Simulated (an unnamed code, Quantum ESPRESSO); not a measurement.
# Work function of Y(0001), 4 layers, one monolayer of Na on hcp sites, part 3 of 6

How much energy does it take to lift an electron out of Y(0001), 4 layers, one monolayer of Na on hcp sites, and how far do the settings matter?

Quantum ESPRESSO 7.5; plane-wave DFT, PBE, GBRV ultrasoft pseudopotentials; geometry and cross-check by the unnamed code with PAW datasets.

So far. Step 4 (Potential by pp.x): The vacuum is flat to 1.9 meV/Å, so its level is well defined. Inside the slab the curve depends on the local part of the pseudopotentials; only the vacuum level has a meaning of its own. Step 5 (Macroscopic average): Where the running mean is not flat inside, average.x's window, rounded to the grid, doesn't match the spacings there.

## Step 6: Density by pp.x

plot_num = 0 writes the valence density.

Contents of rho.in:

```
&inputpp
  prefix = 'scf'
  outdir = './out'
  filplot = 'rho.dat'
  plot_num = 0
/
```

On the command line:

```
> OMP_NUM_THREADS=1 mpirun -n 4 pp.x -in rho.in > rho.out
```

The log of the run:

```text
[banner, memory and clock lines left out]
Program POST-PROC v.7.5 starts

          URL

     ./out/scf.save/

     IMPORTANT: XC functional enforced from input :
     Exchange-correlation= PBE
                           (   1   4   3   4   0   0   0)
     Any further DFT definition will be discarded
     Please, verify this is what you really want

     negative rho (up, down):  1.648E-04 0.000E+00

     Adding external electric field

     Computed dipole along edir(3) :
        Dipole                0.1148 Ry au,          0.2917 Debye
        Dipole field          0.0007 Ry au,

        Potential amp.       -0.0672 Ry
        Total length         50.0724 bohr

     Calling punch_plot, plot_num =   0
     Writing data to file  rho.dat
     Message from routine chdens:
     namelist plot not found or invalid, exiting
```

Read from the output:

* electrons by integration: 53.00 e

The valence density, planar mean oscillates, so the rows of the table below give means over windows of 2.88 Å about each position, cut where the curve ends. Its maxima inside the range that stand out by 2 % of the span (Å: e/Å³): 8.3: 0.615, 11.2: 0.614, 14.0: 0.616, 16.8: 0.616, 19.8: 1.11. Its minima: 9.8: 0.103, 12.7: 0.0974, 15.4: 0.107, 18.7: 0.0522.

Mean over planes. Valence density, planar mean against z; means over each step:

```
z (Å)  valence density, planar mean (e/Å³)
 1.44                               3.5e-6
 4.32                              0.00111
 7.20                                0.235
10.08                                0.335
12.96                                0.329
15.84                                0.348
18.72                                0.309
21.60                               0.0376
24.48                               1.4e-4
27.36                                    0
```

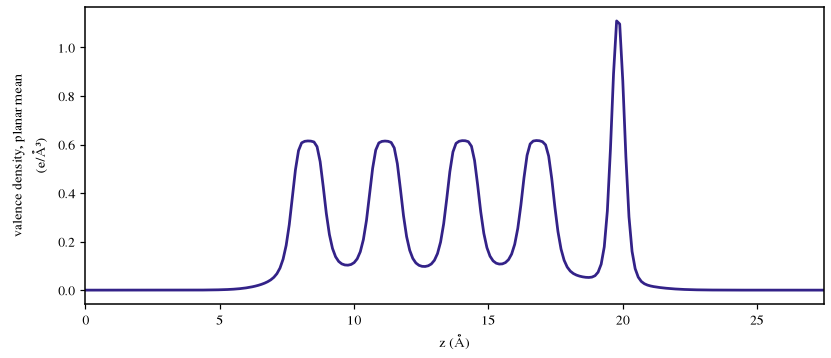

Valence density, planar mean, plotted against z.

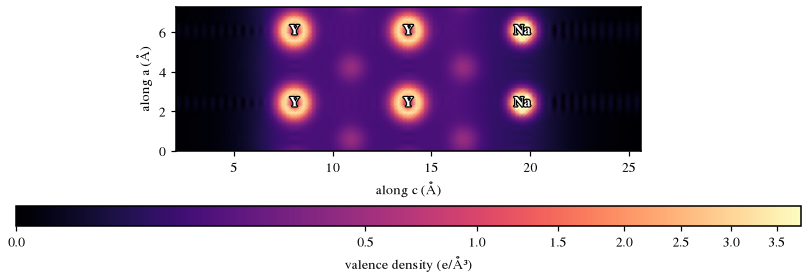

Valence density in the ca plane at fractional y = 0.667, with atoms of Y and Na within 0.2 Å of it. It is the smooth field of the valence electrons, not physical close to the nuclei. The colour scale is stretched toward low values. The far vacuum is left out of the map.

The density integrates to 53.000 electrons, as the 53 of the input ask.

## Step 7: Projected density of states

Projections on atomic orbitals tell which layers and orbitals hold the states near the zero of energy.

Contents of pdos.in:

```
&projwfc
  prefix = 'scf'
  outdir = './out'
  filpdos = 'pdos'
  Emin = -5.119
  Emax = 6.881
  DeltaE = 0.1
  ngauss = 0
  degauss = 0.01
/
```

On the command line:

```
> OMP_NUM_THREADS=1 mpirun -n 4 projwfc.x -in pdos.in > pdos.out
```

The log of the run:

```text
[banner, memory and clock lines left out]
Program PROJWFC v.7.5 starts

          URL

     ./out/scf.save/

     IMPORTANT: XC functional enforced from input :
     Exchange-correlation= PBE
                           (   1   4   3   4   0   0   0)
     Any further DFT definition will be discarded
     Please, verify this is what you really want

     negative rho (up, down):  1.648E-04 0.000E+00

     Adding external electric field

     Computed dipole along edir(3) :
        Dipole                0.1148 Ry au,          0.2917 Debye
        Dipole field          0.0007 Ry au,

        Potential amp.       -0.0672 Ry
        Total length         50.0724 bohr

     Gaussian broadening (read from input): ngauss,degauss=   0    0.010000

     Calling projwave ....
     one sub-group per band group will be used

     linear algebra parallelized on   4 procs

  Problem Sizes
  natomwfc =           57
  nx       =           29
  nbnd     =           32
  nkstot   =           20
  npwx     =         2462
  nkb      =           85

     Atomic states used for projection
     (read from pseudopotential files):

     state #   1: atom   1 (Y  ), wfc  1 (l=0 m= 1)
     state #   2: atom   1 (Y  ), wfc  2 (l=1 m= 1)
     state #   3: atom   1 (Y  ), wfc  2 (l=1 m= 2)
     state #   4: atom   1 (Y  ), wfc  2 (l=1 m= 3)
     state #   5: atom   1 (Y  ), wfc  3 (l=2 m= 1)
     state #   6: atom   1 (Y  ), wfc  3 (l=2 m= 2)
     state #   7: atom   1 (Y  ), wfc  3 (l=2 m= 3)
     state #   8: atom   1 (Y  ), wfc  3 (l=2 m= 4)
     state #   9: atom   1 (Y  ), wfc  3 (l=2 m= 5)
     state #  10: atom   1 (Y  ), wfc  4 (l=0 m= 1)
     state #  11: atom   1 (Y  ), wfc  5 (l=1 m= 1)
     state #  12: atom   1 (Y  ), wfc  5 (l=1 m= 2)
     state #  13: atom   1 (Y  ), wfc  5 (l=1 m= 3)
     state #  14: atom   2 (Y  ), wfc  1 (l=0 m= 1)
     state #  15: atom   2 (Y  ), wfc  2 (l=1 m= 1)
     state #  16: atom   2 (Y  ), wfc  2 (l=1 m= 2)
     state #  17: atom   2 (Y  ), wfc  2 (l=1 m= 3)
     state #  18: atom   2 (Y  ), wfc  3 (l=2 m= 1)
     state #  19: atom   2 (Y  ), wfc  3 (l=2 m= 2)
     state #  20: atom   2 (Y  ), wfc  3 (l=2 m= 3)
     state #  21: atom   2 (Y  ), wfc  3 (l=2 m= 4)
     state #  22: atom   2 (Y  ), wfc  3 (l=2 m= 5)
     state #  23: atom   2 (Y  ), wfc  4 (l=0 m= 1)
     state #  24: atom   2 (Y  ), wfc  5 (l=1 m= 1)
     state #  25: atom   2 (Y  ), wfc  5 (l=1 m= 2)
     state #  26: atom   2 (Y  ), wfc  5 (l=1 m= 3)
     state #  27: atom   3 (Y  ), wfc  1 (l=0 m= 1)
     state #  28: atom   3 (Y  ), wfc  2 (l=1 m= 1)
     state #  29: atom   3 (Y  ), wfc  2 (l=1 m= 2)
     state #  30: atom   3 (Y  ), wfc  2 (l=1 m= 3)
     state #  31: atom   3 (Y  ), wfc  3 (l=2 m= 1)
     state #  32: atom   3 (Y  ), wfc  3 (l=2 m= 2)
     state #  33: atom   3 (Y  ), wfc  3 (l=2 m= 3)
     state #  34: atom   3 (Y  ), wfc  3 (l=2 m= 4)
     state #  35: atom   3 (Y  ), wfc  3 (l=2 m= 5)
     state #  36: atom   3 (Y  ), wfc  4 (l=0 m= 1)
     state #  37: atom   3 (Y  ), wfc  5 (l=1 m= 1)
     state #  38: atom   3 (Y  ), wfc  5 (l=1 m= 2)
     state #  39: atom   3 (Y  ), wfc  5 (l=1 m= 3)
     state #  40: atom   4 (Y  ), wfc  1 (l=0 m= 1)
     state #  41: atom   4 (Y  ), wfc  2 (l=1 m= 1)
     state #  42: atom   4 (Y  ), wfc  2 (l=1 m= 2)
     state #  43: atom   4 (Y  ), wfc  2 (l=1 m= 3)
     state #  44: atom   4 (Y  ), wfc  3 (l=2 m= 1)
     state #  45: atom   4 (Y  ), wfc  3 (l=2 m= 2)
     state #  46: atom   4 (Y  ), wfc  3 (l=2 m= 3)
     state #  47: atom   4 (Y  ), wfc  3 (l=2 m= 4)
     state #  48: atom   4 (Y  ), wfc  3 (l=2 m= 5)
     state #  49: atom   4 (Y  ), wfc  4 (l=0 m= 1)
     state #  50: atom   4 (Y  ), wfc  5 (l=1 m= 1)
     state #  51: atom   4 (Y  ), wfc  5 (l=1 m= 2)
     state #  52: atom   4 (Y  ), wfc  5 (l=1 m= 3)
     state #  53: atom   5 (Na ), wfc  1 (l=0 m= 1)
     state #  54: atom   5 (Na ), wfc  2 (l=1 m= 1)
     state #  55: atom   5 (Na ), wfc  2 (l=1 m= 2)
     state #  56: atom   5 (Na ), wfc  2 (l=1 m= 3)
     state #  57: atom   5 (Na ), wfc  3 (l=0 m= 1)

[... projections of each state ...]
Lowdin Charges:

     Atom #   1: total charge =  10.9812, s =  2.4139,
     Atom #   1: total charge =  10.9812, p =  6.7553, pz=  2.2098, px=  2.2728, py=  2.2728,
     Atom #   1: total charge =  10.9812, d =  1.8120, dz2=  0.2724, dxz=  0.3762, dyz=  0.3762, dx2-y2=  0.3936, dxy=  0.3936,
     Atom #   2: total charge =  10.9990, s =  2.3026,
     Atom #   2: total charge =  10.9990, p =  6.8379, pz=  2.2646, px=  2.2867, py=  2.2867,
     Atom #   2: total charge =  10.9990, d =  1.8584, dz2=  0.3793, dxz=  0.3713, dyz=  0.3713, dx2-y2=  0.3683, dxy=  0.3683,
     Atom #   3: total charge =  11.0254, s =  2.2996,
     Atom #   3: total charge =  11.0254, p =  6.8264, pz=  2.2678, px=  2.2793, py=  2.2793,
     Atom #   3: total charge =  11.0254, d =  1.8994, dz2=  0.4303, dxz=  0.3693, dyz=  0.3693, dx2-y2=  0.3652, dxy=  0.3652,
     Atom #   4: total charge =  11.3227, s =  2.3989,
     Atom #   4: total charge =  11.3227, p =  7.0004, pz=  2.3657, px=  2.3173, py=  2.3173,
     Atom #   4: total charge =  11.3227, d =  1.9233, dz2=  0.3943, dxz=  0.3811, dyz=  0.3811, dx2-y2=  0.3834, dxy=  0.3834,
     Atom #   5: total charge =   8.6234, s =  2.6280,
     Atom #   5: total charge =   8.6234, p =  5.9954, pz=  1.9977, px=  1.9988, py=  1.9988,
     Atom #   5: total charge =   8.6234, d =  0.0000, dz2=  0.0000, dxz=  0.0000, dyz=  0.0000, dx2-y2=  0.0000, dxy=  0.0000,
     Spilling Parameter:   0.0009
```

Read from the output:

```
spilling of the projection : 9.00e-4
```

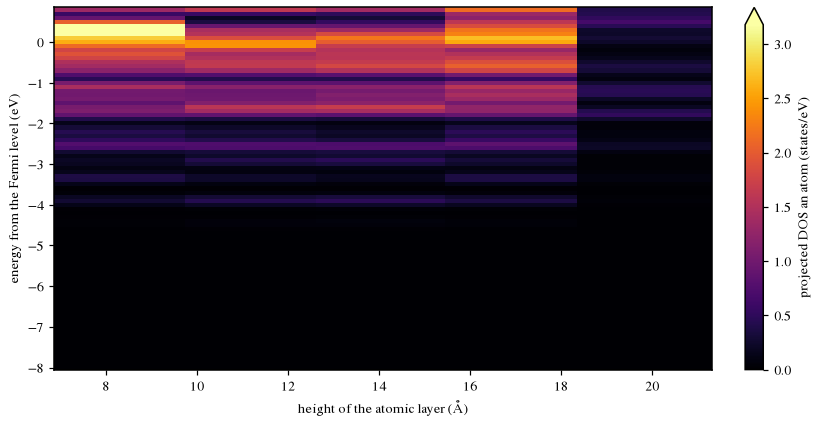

Projected DOS an atom over height of the atomic layer and energy from the Fermi level. Columns are the atomic layers from the bottom up.

The atomic orbitals miss 0.1 % of the occupied states; for empty states the projections can miss much more.

## Step 8: SCF with pw.x: open boundaries by the effective screening medium

Open boundaries by another road: assume_isolated = 'esm' with bc1, the slab centred on z = 0.

Contents of esm.in:

```
&control
  prefix = 'esm'
  outdir = './out'
  pseudo_dir = './pseudo'
  calculation = 'scf'
  tprnfor = .true.
/
&system
  ibrav = 0
  nat = 5
  ntyp = 2
  ecutwfc = 40
  ecutrho = 200
  occupations = 'smearing'
  smearing = 'mv'
  degauss = 0.02
  assume_isolated = 'esm'
  esm_bc = 'bc1'
/
&electrons
  conv_thr = 1e-07
  mixing_beta = 0.4
  electron_maxstep = 120
  mixing_mode = 'local-TF'
/
ATOMIC_SPECIES
  Y   88.9058  y_pbe_v1.4.uspp.F.UPF
  Na  22.9898  na_pbe_v1.5.uspp.F.UPF
CELL_PARAMETERS angstrom
  3.64999999999238 0.00000000000000 0.00000000000000
  1.82499999999619 3.16099272380660 0.00000000000000
  0.00000000000000 0.00000000000000 27.60122500000000
ATOMIC_POSITIONS crystal
  Y   0.666666666667 0.666666666667 -0.208930642739
  Y   -0.000000000000 -0.000000000000 -0.105055724139
  Y   0.666666666667 0.666666666667 -0.000324131424
  Y   -0.000000000000 -0.000000000000 0.100899148668
  Na  0.666666666667 0.666666666667 0.208930642739
K_POINTS automatic
  6 6 1 0 0 0
```

On the command line:

```
> OMP_NUM_THREADS=1 mpirun -n 4 pw.x -nk 2 -in esm.in > esm.out
```

The log of the run:

```text
[banner, memory and clock lines left out]
Program PWSCF v.7.5 starts
[citation notice left out]

[...]
Message from routine setup:
[...]
bravais-lattice index     =            0
     lattice parameter (alat)  =       6.8975  a.u.
     unit-cell volume          =    2149.0243 (a.u.)^3
     number of atoms/cell      =            5
     number of atomic types    =            2
     number of electrons       =        53.00
     number of Kohn-Sham states=           32
     kinetic-energy cutoff     =      40.0000  Ry
     charge density cutoff     =     200.0000  Ry
     scf convergence threshold =      1.0E-07
     mixing beta               =       0.4000
     number of iterations used =            8  local-TF  mixing
     Exchange-correlation=  SLA  PW   PBX  PBC
                           (   1   4   3   4   0   0   0)

     Effective Screening Medium Method
     Boundary Conditions: Vacuum-Slab-Vacuum
     total charge in unit cell        =   0.0000
     grid points for fit at edges     =        4

[...]
PseudoPot. # 1 for Y  read from file:
     ./pseudo/y_pbe_v1.4.uspp.F.UPF
     Pseudo is Ultrasoft + core correction, Zval = 11.0
     Generated by new atomic code, or converted to UPF format
     Using radial grid of  885 points,  6 beta functions with:
                l(1) =   0
                l(2) =   0
                l(3) =   1
                l(4) =   1
                l(5) =   2
                l(6) =   2
     Q(r) pseudized with  8 coefficients,  rinner =    1.200   1.200   1.200
                                                       1.200   1.200

     PseudoPot. # 2 for Na read from file:
     ./pseudo/na_pbe_v1.5.uspp.F.UPF
     Pseudo is Ultrasoft, Zval =  9.0
     Generated by new atomic code, or converted to UPF format
     Using radial grid of  819 points,  5 beta functions with:
                l(1) =   0
                l(2) =   0
                l(3) =   1
                l(4) =   1
                l(5) =   2
     Q(r) pseudized with  8 coefficients,  rinner =    1.250   1.250   1.250
                                                       1.250   1.250

     atomic species   valence    mass     pseudopotential
     Y                11.00    88.90580     Y ( 1.00)
     Na                9.00    22.98980     Na( 1.00)

      6 Sym. Ops. (no inversion) found

[...]
number of k points=     7  Marzari-Vanderbilt smearing, width (Ry)=  0.0200
[...]
Dense  grid:   102583 G-vectors     FFT dimensions: (  32,  32, 240)

     Smooth grid:    73219 G-vectors     FFT dimensions: (  27,  27, 216)

     Initial potential from superposition of free atoms

     starting charge      52.9758, renormalised to      53.0000

     negative rho (up, down):  4.015E-04 0.000E+00
     Starting wfcs are   57 randomized atomic wfcs

     Self-consistent Calculation

     iteration #  1     ecut=    40.00 Ry     beta= 0.40
     Davidson diagonalization with overlap
     ethr =  1.00E-02,  avg # of iterations =  1.1

     negative rho (up, down):  3.044E-07 0.000E+00

     total energy              =    -466.52742883 Ry
     estimated scf accuracy    <       2.39374243 Ry

     iteration #  2     ecut=    40.00 Ry     beta= 0.40
[...]
total energy              =    -466.43657420 Ry
     estimated scf accuracy    <       1.31322925 Ry

     iteration #  3     ecut=    40.00 Ry     beta= 0.40
[...]
total energy              =    -466.46349793 Ry
     estimated scf accuracy    <       0.29081480 Ry

     iteration #  4     ecut=    40.00 Ry     beta= 0.40
[...]
total energy              =    -466.49411328 Ry
     estimated scf accuracy    <       0.27335691 Ry

     iteration #  5     ecut=    40.00 Ry     beta= 0.40
[...]
total energy              =    -466.47212115 Ry
     estimated scf accuracy    <       0.21041558 Ry

     iteration #  6     ecut=    40.00 Ry     beta= 0.40
[...]
c_bands:  1 eigenvalues not converged
[...]
total energy              =    -466.48700123 Ry
     estimated scf accuracy    <       0.12904445 Ry

[...]
iteration # 40     ecut=    40.00 Ry     beta= 0.40
[...]
negative rho (up, down):  1.813E-04 0.000E+00

[...]
total energy              =    -466.53442863 Ry
     estimated scf accuracy    <       0.00000069 Ry

     iteration # 41     ecut=    40.00 Ry     beta= 0.40
[...]
negative rho (up, down):  1.725E-04 0.000E+00

[...]
total energy              =    -466.53443571 Ry
     estimated scf accuracy    <       0.00000013 Ry

     iteration # 42     ecut=    40.00 Ry     beta= 0.40
[...]
negative rho (up, down):  1.695E-04 0.000E+00

[...]
total energy              =    -466.53443658 Ry
     estimated scf accuracy    <       0.00000090 Ry

     iteration # 43     ecut=    40.00 Ry     beta= 0.40
[...]
negative rho (up, down):  1.653E-04 0.000E+00

[...]
End of self-consistent calculation

          k = 0.0000 0.0000 0.0000 (  9063 PWs)   bands (ev):

   -55.7710 -46.0035 -45.7589 -45.4713 -45.4168 -27.7098 -27.6732 -27.6732
   -26.0810 -25.8595 -25.7729 -25.7729 -25.5498 -25.5478 -25.5478 -25.2879
   -25.2738 -25.2738 -25.2212 -25.2212  -7.2686  -6.7068  -5.8964  -5.0845
    -4.5724  -2.6892  -2.4701  -2.1029  -1.6779  -1.2508  -1.2213  -1.1366

          k = 0.0000 0.1925 0.0000 (  9124 PWs)   bands (ev):

   -55.7706 -45.9950 -45.7501 -45.4617 -45.4097 -27.7085 -27.6821 -27.6753
   -26.0631 -25.8681 -25.8369 -25.7943 -25.6497 -25.5700 -25.5363 -25.3735
   -25.3008 -25.2981 -25.2802 -25.2385  -6.7158  -6.1817  -5.4149  -4.6206
    -4.1145  -2.7175  -2.5343  -2.3669  -1.9492  -1.8751  -1.7334  -1.4095

[...]
the Fermi energy is    -2.8307 ev

!    total energy              =    -466.53443844 Ry
     estimated scf accuracy    <       0.00000005 Ry
     smearing contrib. (-TS)   =      -0.00321833 Ry
     internal energy E=F+TS    =    -466.53122011 Ry

     The total energy is F=E-TS. E is the sum of the following terms:
     one-electron contribution =    7314.10124418 Ry
     hartree contribution      =   -3667.58218414 Ry
     xc contribution           =    -123.54111216 Ry
     ewald contribution        =   -3989.50916799 Ry

     convergence has been achieved in  43 iterations

     negative rho (up, down):  1.653E-04 0.000E+00

     Forces acting on atoms (cartesian axes, Ry/au):

     atom    1 type  1   force =     0.00000000    0.00000000    0.00622384
     atom    2 type  1   force =     0.00000000    0.00000000   -0.00579224
     atom    3 type  1   force =    -0.00000000   -0.00000000   -0.00001758
     atom    4 type  1   force =     0.00000000    0.00000000   -0.00067280
     atom    5 type  2   force =     0.00000000    0.00000000   -0.00005103

     Total force =     0.008529     Total SCF correction =     0.000679

[...]
```

Numbers from this step:

| Item | Value |
| --- | --- |
| Fermi energy | -2.831 eV |
| vacuum line at the lower end of the cell, over the Fermi level | 3.305 eV |
| vacuum line at the upper end of the cell, over the Fermi level | 2.356 eV |

The potential energy, planar mean oscillates, so the rows of the table below give means over windows of 2.88 Å about each position, cut where the curve ends. Its maxima inside the range that stand out by 2 % of the span (Å: eV): -4.4: 0.939, -1.5: 0.783, 1.4: 0.594, 5.8: 25.8. Its minima: -5.8: -20.4, -2.9: -20.0, 0.0: -20.0, 2.8: -20.2, 6.6: -0.174.

Electrostatic potential energy of an electron; zero at the Fermi level. Potential energy, planar mean against z; means over each step:

```
 z (Å)  potential energy, planar mean (eV)
-12.36                                3.30
 -9.48                                3.22
 -6.60                               -6.62
 -3.72                               -7.32
 -0.84                               -7.34
  2.04                               -7.69
  4.92                                7.24
  7.80                                1.74
 10.68                                2.35
 13.56                                2.36
```

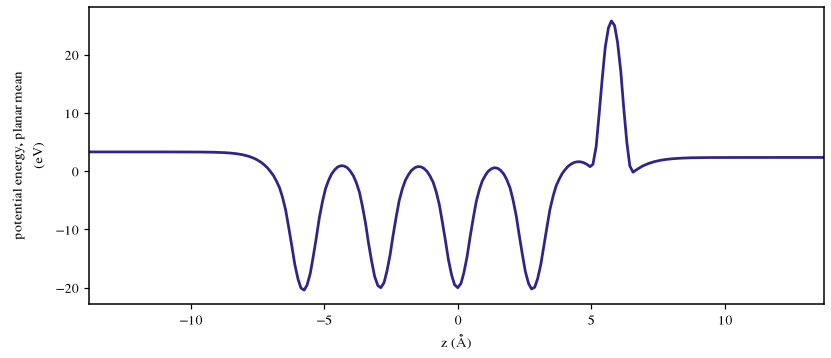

Potential energy, planar mean against z.

The vacuum levels are read from the outermost 0.7 Å of the cell on either side.

The run needed 43 iterations to bring the estimated error under 1e-07 Ry; the largest force on any atom, held or free, is 0.16 eV/Å.

The upper level is 2.356 eV against 2.354 eV from the periodic run.

(Part 3 of 6 ends here.)

[Logs are printed without paths, hosts, clocks, repeated set-up lines and the standing remarks that a program may print on its own settings, such as how far it seeks lower states.]

[Hosts, paths, dates, database ids (printed as entryN), source tags and the programs' standing remarks are cut or masked in the printed files.]

[Maps of the electrostatic potential energy from the unnamed code leave out the sawtooth potential of an applied field or a dipole correction, so their vacuum need not be flat; planar profiles and work functions include it.]
